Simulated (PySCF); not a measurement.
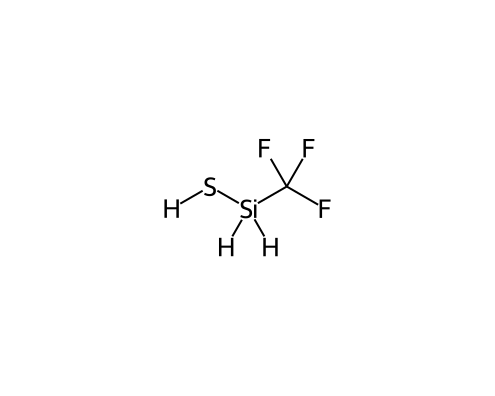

The computed structure is the end point of a PBE0-D3(BJ)/def2-SVP optimisation. No frequency run is at hand to confirm it as a minimum. Method: CAM-B3LYP/def2-SVPD, gas phase (PySCF 2.14.0). Excitations: vertical, linear response.

What does the calculation give?

The species is CH₃F₃SSi (`FC(F)(F)[SiH2]S`).
- dipole moment: 1.82 D
- HOMO energy (Kohn–Sham orbital): −9.38 eV
- LUMO energy (Kohn–Sham orbital): 0.40 eV
- HOMO–LUMO gap: 9.78 eV
- mean static polarisability: 62.8 bohr³
- lowest vertical singlet excitation: 6.24 eV
- its oscillator strength: 0.005
- brightest of the 10 lowest singlets: 8.81 eV
- its oscillator strength: 0.10

The TDDFT CAM-B3LYP/def2-SVPD run behind this (9 atoms in its input) took 83 s of wall time on one thread of Arm Neoverse N1, with a peak memory of 0.76 GiB. The host was shared with other jobs, which can slow a run.
